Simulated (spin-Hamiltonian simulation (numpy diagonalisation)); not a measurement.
# Muon spin polarisation beside ¹H nuclei

Without an applied field, a muon's spin precesses in the fields of nearby nuclear moments. The curve is computed for a muon at rest with two ¹H nuclei 1.56 Å away that it sees at an angle of 127°, averaged over a powder.

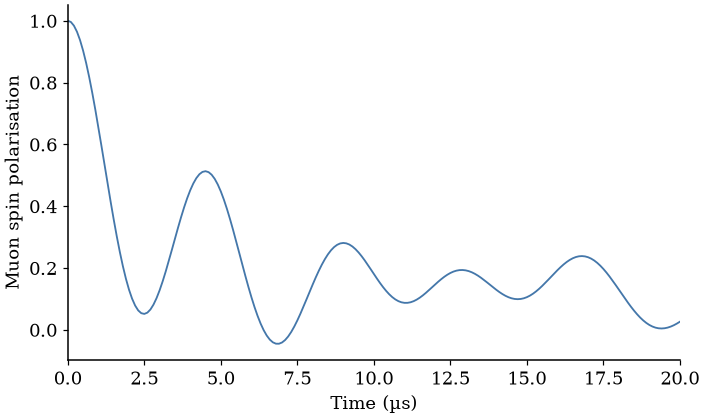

The polarisation first falls to 0.05 at 2.5 µs. The beat pattern contains several frequencies, the strongest near 0.23 and 0.19 MHz. They scale with the dipolar frequency (μ₀/4π) h γ_μ γ_n / r³, 0.100 MHz for the ¹H nuclei, and so with 1/r³: with all distances 1 % longer the oscillation would be about 3 % slower. The whole curve is multiplied by a slow Gaussian damping (0.089 µs⁻¹) that stands for all other nuclei, so it tends to zero at long times.
